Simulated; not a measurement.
# Work function of F/Hf(0001)

A slab of F/Hf(0001) between vacuum on both sides (PBE, 6 × 6 k-points in the plane). The curve is the electrostatic potential energy of an electron, averaged over planes parallel to the surface; zero is the Fermi level.

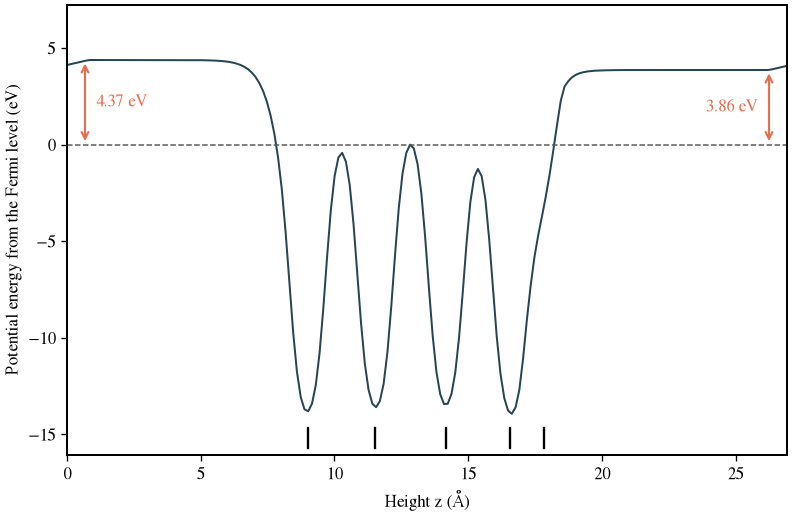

Away from the slab the potential is flat, and its height above the Fermi level is the work function: 3.86 eV on the upper face and 4.37 eV on the lower one. The difference of 0.51 eV is the step that the slab's dipole makes between its two sides. The kink at the cell's edge is the counter-step of the dipole correction. The ticks at the foot mark the five atomic layers, the adsorbate among them, 8.8 Å from the first to the last. There is one F atom to 17.7 Å² of surface. F sits on the upper face alone, in fcc hollows; whether it would rather sit elsewhere isn't told here. The lower face is bare. Near the atoms the curve depends on how their cores are smoothed; only its flat parts count here. With so few layers the work function can still change by about a tenth of an eV as the slab grows.

Unless a measurement is named, the values are calculated.

The run (relaxation of atoms and DOS, PBE, Hf8F, 18 atoms, k-mesh 6×6×1, cutoff 420 eV) took 16 min on 4 threads of Arm Neoverse V1, shared host.
